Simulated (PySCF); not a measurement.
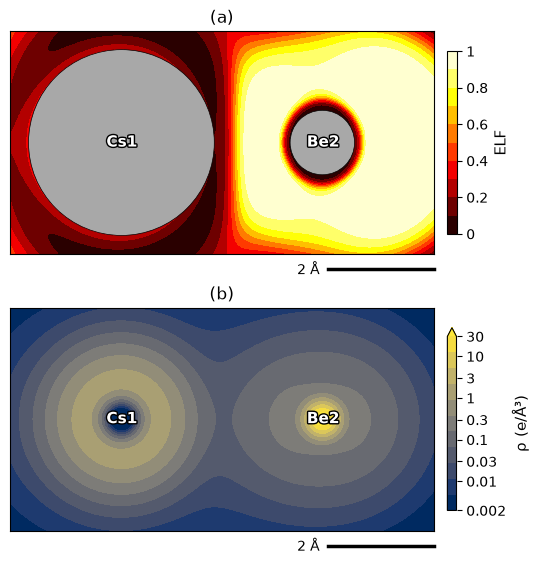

Figure. CsBe (doublet). (a) electron localisation function; (b) electron density on a plane that holds the molecular axis. Grey discs cover the atomic cores in the ELF map.

Core potentials replace the inner electrons of Cs.

All numbers below come from PBE0/def2-SVPD, non-relativistic Hamiltonian with scalar-relativistic core potentials where named, at a bond length of 3.800 Å in PySCF.

```xyz
2

Cs    0.0000    0.0000   -0.2413
Be    0.0000    0.0000    3.5587
```

> Describe what can be read from this map.

The section cuts through Cs and Be sites. Cs–Be (3.80 Å): the density is about 0.06 e/Å³ at the midpoint; the ELF is about 0.15 at the midpoint.
